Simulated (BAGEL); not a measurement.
# quartet C2H3F2S: levels of theory compared

Aim: a comparison of 6 runs (UHF/STO-3G, UHF/3-21G, ROHF/6-31G*, UHF/6-31G*, ROHF/cc-pVDZ, UHF/cc-pVDZ) of quartet C2H3F2S. 

The results are computed with BAGEL 1.2.2.

## Step 1: The system as given

The species is C2H3F2S (8 atoms), meant as a quartet with charge 0. SMILES of the parent species: `F[CH]SCF`. The coordinates come from a GFN2-xTB relaxation. This is one conformer, not always the lowest. That shape belongs to the parent species and isn't relaxed for this state.

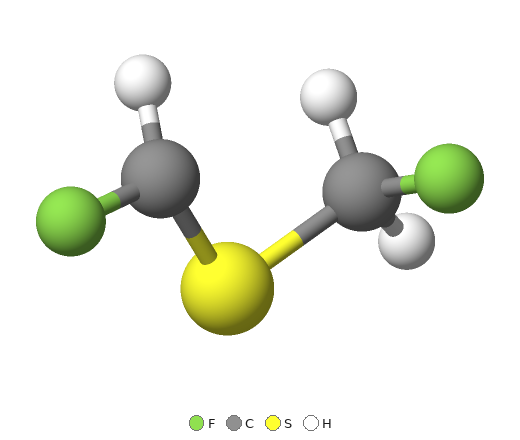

Viewed from a chosen angle; fluorine green, carbon grey, sulfur yellow, hydrogen white.

## Step 2: A single-point energy at UHF/STO-3G (density fitting with qzvpp-jkfit) (run 1)

calc.json reads:

```json
{ "bagel": [

{
  "title": "molecule",
  "basis": "sto-3g",
  "df_basis": "qzvpp-jkfit",
  "angstrom": true,
  "geometry": [
    { "atom": "F", "xyz": [    0.769100,   -0.029300,    2.621490 ] },
    { "atom": "C", "xyz": [    0.199810,    0.157960,    1.425790 ] },
    { "atom": "S", "xyz": [    0.487350,   -1.053320,    0.236500 ] },
    { "atom": "C", "xyz": [   -0.126790,   -0.114190,   -1.208950 ] },
    { "atom": "F", "xyz": [    0.725740,    0.883950,   -1.543820 ] },
    { "atom": "H", "xyz": [   -0.770030,    0.632600,    1.487310 ] },
    { "atom": "H", "xyz": [   -0.190700,   -0.810620,   -2.047560 ] },
    { "atom": "H", "xyz": [   -1.094470,    0.332920,   -0.970760 ] }
  ]
},
{
  "title": "uhf",
  "nopen": 3
},
{
  "title": "print",
  "file": "orbitals.molden",
  "orbitals": true
}

]}
```

Command:

```console
$ BAGEL_NUM_THREADS=1 BAGEL calc.json > calc.out
```

The program printed:

```text
* using 1 threads per process

  ===============================================================
  ===============================================================

  *** Geometry ***

  { "atom" : "F", "xyz" : [      1.453388,     -0.055369,      4.953898 ] },
  { "atom" : "C", "xyz" : [      0.377586,      0.298501,      2.694353 ] },
  { "atom" : "S", "xyz" : [      0.920958,     -1.990486,      0.446920 ] },
  { "atom" : "C", "xyz" : [     -0.239598,     -0.215788,     -2.284584 ] },
  { "atom" : "F", "xyz" : [      1.371450,      1.670423,     -2.917397 ] },
  { "atom" : "H", "xyz" : [     -1.455146,      1.195441,      2.810609 ] },
  { "atom" : "H", "xyz" : [     -0.360371,     -1.531850,     -3.869328 ] },
  { "atom" : "H", "xyz" : [     -2.068249,      0.629128,     -1.834471 ] },

  Number of auxiliary basis functions:      486

  Since a DF basis is specified, we compute 2- and 3-index integrals:
    o Being stored without compression. Storage requirement is 0.004 GB

  Number of basis functions:       32
  Number of electrons      :       49

    * METHOD: MOLECULE                             0.16

  *** Open-shell HF ***

  === Nuclear Repulsion ===
   225.1513592959

      * DIIS with orbital gradients will be used.

  === UHF iteration (sto-3g) ===
      0       -665.35080661          0.03010887           0.05
      1       -665.45144009          0.00761553           0.05
      2       -665.46275736          0.00292717           0.05
      3       -665.46529858          0.00139514           0.05
      4       -665.46680971          0.00057599           0.05
      5       -665.46726035          0.00024851           0.05
      6       -665.46735881          0.00015714           0.05
      7       -665.46739943          0.00007885           0.05
      8       -665.46740686          0.00004152           0.05
      9       -665.46740911          0.00001996           0.05
     10       -665.46740966          0.00001188           0.05
     11       -665.46740993          0.00000500           0.05
     12       -665.46740998          0.00000276           0.05
     13       -665.46741001          0.00000138           0.05
     14       -665.46741002          0.00000058           0.05
     15       -665.46741002          0.00000036           0.05
     16       -665.46741002          0.00000018           0.05
     17       -665.46741002          0.00000010           0.05
     18       -665.46741002          0.00000006           0.05
     19       -665.46741002          0.00000002           0.05
     20       -665.46741002          0.00000001           0.05
     21       -665.46741002          0.00000000           0.05
    * SCF iteration converged.

    * S^2 (UHF) is 3.7637

    * Permanent dipole moment:
           (    0.267246,     0.481019,    -0.588847) a.u.

    * METHOD: UHF                                  1.15

    * METHOD: PRINT                                0.00

  ===============================================================
```

Run time: 1.5 s. Hardware: 1 thread of Arm Neoverse V2, shared host.

## Step 3: A single-point energy at UHF/3-21G (density fitting with qzvpp-jkfit) (run 2)

input.json reads:

```json
{ "bagel" : [

{
  "title" : "molecule",
  "basis" : "3-21g",
  "df_basis" : "qzvpp-jkfit",
  "angstrom" : true,
  "geometry" : [
    { "atom" : "F", "xyz" : [    0.769100,   -0.029300,    2.621490 ] },
    { "atom" : "C", "xyz" : [    0.199810,    0.157960,    1.425790 ] },
    { "atom" : "S", "xyz" : [    0.487350,   -1.053320,    0.236500 ] },
    { "atom" : "C", "xyz" : [   -0.126790,   -0.114190,   -1.208950 ] },
    { "atom" : "F", "xyz" : [    0.725740,    0.883950,   -1.543820 ] },
    { "atom" : "H", "xyz" : [   -0.770030,    0.632600,    1.487310 ] },
    { "atom" : "H", "xyz" : [   -0.190700,   -0.810620,   -2.047560 ] },
    { "atom" : "H", "xyz" : [   -1.094470,    0.332920,   -0.970760 ] }
  ]
},
{
  "title" : "uhf",
  "nopen" : 3
},
{
  "title" : "print",
  "file" : "orbitals.molden",
  "orbitals" : true
}

]}
```

Command:

```console
$ BAGEL_NUM_THREADS=1 BAGEL input.json > input.out
```

The program printed:

```text
* using 1 threads per process

  ===============================================================
  ===============================================================

  *** Geometry ***

  { "atom" : "F", "xyz" : [      1.453388,     -0.055369,      4.953898 ] },
  { "atom" : "C", "xyz" : [      0.377586,      0.298501,      2.694353 ] },
  { "atom" : "S", "xyz" : [      0.920958,     -1.990486,      0.446920 ] },
  { "atom" : "C", "xyz" : [     -0.239598,     -0.215788,     -2.284584 ] },
  { "atom" : "F", "xyz" : [      1.371450,      1.670423,     -2.917397 ] },
  { "atom" : "H", "xyz" : [     -1.455146,      1.195441,      2.810609 ] },
  { "atom" : "H", "xyz" : [     -0.360371,     -1.531850,     -3.869328 ] },
  { "atom" : "H", "xyz" : [     -2.068249,      0.629128,     -1.834471 ] },

  Number of auxiliary basis functions:      486

  Since a DF basis is specified, we compute 2- and 3-index integrals:
    o Being stored without compression. Storage requirement is 0.012 GB

  Number of basis functions:       55
  Number of electrons      :       49

    * METHOD: MOLECULE                             0.16

  *** Open-shell HF ***

  === Nuclear Repulsion ===
   225.1513592959

      * DIIS with orbital gradients will be used.

  === UHF iteration (3-21g) ===
      0       -669.89879292          0.04347657           0.10
      1       -670.02334973          0.02630401           0.09
      2       -670.05758070          0.01552894           0.09
      3       -670.07199459          0.00206676           0.09
      4       -670.07516702          0.00091032           0.09
      5       -670.07587451          0.00066628           0.09
      6       -670.07651937          0.00042836           0.09
      7       -670.07678181          0.00029457           0.09
      8       -670.07692404          0.00019695           0.09
      9       -670.07699365          0.00010873           0.09
[... 16 lines of this table left out ...]
     26       -670.07701779          0.00000004           0.09
     27       -670.07701779          0.00000003           0.09
     28       -670.07701779          0.00000002           0.09
     29       -670.07701779          0.00000001           0.09
    * SCF iteration converged.

    * S^2 (UHF) is 3.7689

    * Permanent dipole moment:
           (    0.893259,     0.214926,     0.034888) a.u.

    * METHOD: UHF                                  2.87

    * METHOD: PRINT                                0.01

  ===============================================================
```

Run time: 3.3 s. Hardware: 1 thread of Arm Neoverse V2, shared host.

Run 3 isn't shown in full; the table further down has it.

## Step 4: The energy at UHF/6-31G(d) (density fitting with qzvpp-jkfit, spherical functions) (run 4)

hf.json reads:

```json
{ "bagel": [

{
  "title": "molecule",
  "basis": "6-31gs.json",
  "df_basis": "qzvpp-jkfit",
  "angstrom": "true",
  "geometry": [
    { "atom": "F", "xyz": [    0.769100,   -0.029300,    2.621490 ] },
    { "atom": "C", "xyz": [    0.199810,    0.157960,    1.425790 ] },
    { "atom": "S", "xyz": [    0.487350,   -1.053320,    0.236500 ] },
    { "atom": "C", "xyz": [   -0.126790,   -0.114190,   -1.208950 ] },
    { "atom": "F", "xyz": [    0.725740,    0.883950,   -1.543820 ] },
    { "atom": "H", "xyz": [   -0.770030,    0.632600,    1.487310 ] },
    { "atom": "H", "xyz": [   -0.190700,   -0.810620,   -2.047560 ] },
    { "atom": "H", "xyz": [   -1.094470,    0.332920,   -0.970760 ] }
  ]
},
{ "title": "uhf", "nopen": 3 },
{ "title": "print", "file": "orbitals.molden", "orbitals": "true" }

]}
```

The basis set 6-31G* is read from a file made from the Basis Set Exchange's data (not shown).

Command:

```console
$ BAGEL_NUM_THREADS=1 BAGEL hf.json > hf.out
```

The program printed:

```text
* using 1 threads per process

  ===============================================================
  ===============================================================

  *** Geometry ***

  { "atom" : "F", "xyz" : [      1.453388,     -0.055369,      4.953898 ] },
  { "atom" : "C", "xyz" : [      0.377586,      0.298501,      2.694353 ] },
  { "atom" : "S", "xyz" : [      0.920958,     -1.990486,      0.446920 ] },
  { "atom" : "C", "xyz" : [     -0.239598,     -0.215788,     -2.284584 ] },
  { "atom" : "F", "xyz" : [      1.371450,      1.670423,     -2.917397 ] },
  { "atom" : "H", "xyz" : [     -1.455146,      1.195441,      2.810609 ] },
  { "atom" : "H", "xyz" : [     -0.360371,     -1.531850,     -3.869328 ] },
  { "atom" : "H", "xyz" : [     -2.068249,      0.629128,     -1.834471 ] },

  Number of auxiliary basis functions:      486

  Since a DF basis is specified, we compute 2- and 3-index integrals:
    o Being stored without compression. Storage requirement is 0.025 GB

  Number of basis functions:       80
  Number of electrons      :       49

    * METHOD: MOLECULE                             0.21

  *** Open-shell HF ***

  === Nuclear Repulsion ===
   225.1513592959

      * DIIS with orbital gradients will be used.

  === UHF iteration (6-31gs.json) ===
      0       -673.30398018          0.03686926           0.13
      1       -673.47267269          0.02448902           0.13
      2       -673.52994932          0.01527536           0.13
      3       -673.56069842          0.00185698           0.13
      4       -673.56515996          0.00086702           0.13
      5       -673.56630152          0.00057886           0.13
      6       -673.56732089          0.00037213           0.13
      7       -673.56772434          0.00028203           0.13
      8       -673.56800134          0.00019591           0.13
      9       -673.56819010          0.00009753           0.13
[... 17 lines of this table left out ...]
     27       -673.56823154          0.00000002           0.13
     28       -673.56823154          0.00000002           0.13
     29       -673.56823154          0.00000002           0.13
     30       -673.56823154          0.00000001           0.13
    * SCF iteration converged.

    * S^2 (UHF) is 3.7776

    * Permanent dipole moment:
           (    0.888731,     0.019434,     0.268967) a.u.

    * METHOD: UHF                                  4.26

    * METHOD: PRINT                                0.01

  ===============================================================
```

Wall time 4.8 s (1 thread of Arm Neoverse V2, shared host); peak memory 0.11 GiB.

Run 5 isn't shown in full; the table further down has it.

## Step 5: A single-point energy at UHF/cc-pVDZ (density fitting with qzvpp-jkfit) (run 6)

hf.json, as its differences from that of step 4:

```diff
@@ -4,3 +4,3 @@
   "title": "molecule",
-  "basis": "6-31gs.json",
+  "basis": "cc-pvdz.json",
   "df_basis": "qzvpp-jkfit",
@@ -18,4 +18,11 @@
 },
-{ "title": "uhf", "nopen": 3 },
-{ "title": "print", "file": "orbitals.molden", "orbitals": "true" }
+{
+  "title": "uhf",
+  "nopen": 3
+},
+{
+  "title": "print",
+  "file": "orbitals.molden",
+  "orbitals": "true"
+}
```

The basis set cc-pVDZ is read from a file made from the Basis Set Exchange's data (not shown).

Command:

```console
$ BAGEL_NUM_THREADS=1 BAGEL hf.json > hf.out
```

The program printed:

```text
* using 1 threads per process

  ===============================================================
  ===============================================================

  *** Geometry ***

  { "atom" : "F", "xyz" : [      1.453388,     -0.055369,      4.953898 ] },
  { "atom" : "C", "xyz" : [      0.377586,      0.298501,      2.694353 ] },
  { "atom" : "S", "xyz" : [      0.920958,     -1.990486,      0.446920 ] },
  { "atom" : "C", "xyz" : [     -0.239598,     -0.215788,     -2.284584 ] },
  { "atom" : "F", "xyz" : [      1.371450,      1.670423,     -2.917397 ] },
  { "atom" : "H", "xyz" : [     -1.455146,      1.195441,      2.810609 ] },
  { "atom" : "H", "xyz" : [     -0.360371,     -1.531850,     -3.869328 ] },
  { "atom" : "H", "xyz" : [     -2.068249,      0.629128,     -1.834471 ] },

  Number of auxiliary basis functions:      486

  Since a DF basis is specified, we compute 2- and 3-index integrals:
    o Being stored without compression. Storage requirement is 0.031 GB

  Number of basis functions:       89
  Number of electrons      :       49

    * METHOD: MOLECULE                             0.22

  *** Open-shell HF ***

  === Nuclear Repulsion ===
   225.1513592959

      * DIIS with orbital gradients will be used.

  === UHF iteration (cc-pvdz.json) ===
      0       -673.30966974          0.02671957           0.16
      1       -673.49275549          0.01882696           0.16
      2       -673.55753272          0.01073247           0.16
      3       -673.59194640          0.00220822           0.15
      4       -673.59859289          0.00105620           0.15
      5       -673.60072724          0.00065227           0.15
      6       -673.60229119          0.00037201           0.15
      7       -673.60269694          0.00028434           0.16
      8       -673.60300009          0.00020544           0.16
      9       -673.60318694          0.00012651           0.16
[... 20 lines of this table left out ...]
     30       -673.60327338          0.00000004           0.15
     31       -673.60327338          0.00000002           0.15
     32       -673.60327338          0.00000001           0.15
     33       -673.60327338          0.00000001           0.15
    * SCF iteration converged.

    * S^2 (UHF) is 3.7786

    * Permanent dipole moment:
           (    0.815097,     0.180460,     0.185716) a.u.

    * METHOD: UHF                                  5.41

    * METHOD: PRINT                                0.01

  ===============================================================
```

It took 6 s on 1 thread of Arm Neoverse V2, shared host; peak memory 0.12 GiB.

## Step 6: Overview of the runs

| run | level | energy (Eh) | dipole moment (D) | ⟨S²⟩ | wall time |
| --- | --- | --- | --- | --- | --- |
| 1 | UHF/STO-3G (density fitting with qzvpp-jkfit) | -665.467410 | 2.05 | 3.764 | 1.5 s |
| 2 | UHF/3-21G (density fitting with qzvpp-jkfit) | -670.077018 | 2.34 | 3.769 | 3.3 s |
| 3 | ROHF/6-31G* (density fitting with qzvpp-jkfit, spherical functions) | -673.558774 | 2.36 | 3.750 | 4.5 s |
| 4 | UHF/6-31G* (density fitting with qzvpp-jkfit, spherical functions) | -673.568232 | 2.36 | 3.778 | 4.8 s |
| 5 | ROHF/cc-pVDZ (density fitting with qzvpp-jkfit) | -673.593299 | 2.16 | 3.750 | 5.1 s |
| 6 | UHF/cc-pVDZ (density fitting with qzvpp-jkfit) | -673.603273 | 2.17 | 3.779 | 6 s |

## Step 7: Summary of results

```
            quantity          value
 run 6: total energy  -673.60327 Eh
run 6: dipole moment         2.17 D
         run 6: ⟨S²⟩          3.779
```

**Reading.** The dipole moment (its size) runs from 2.05 D (UHF/STO-3G) to 2.36 D (ROHF/6-31G*). The two ends differ in method and basis. In run 1 the basis is minimal, so the values are rough. All runs together took 25 s, the longest 6 s.
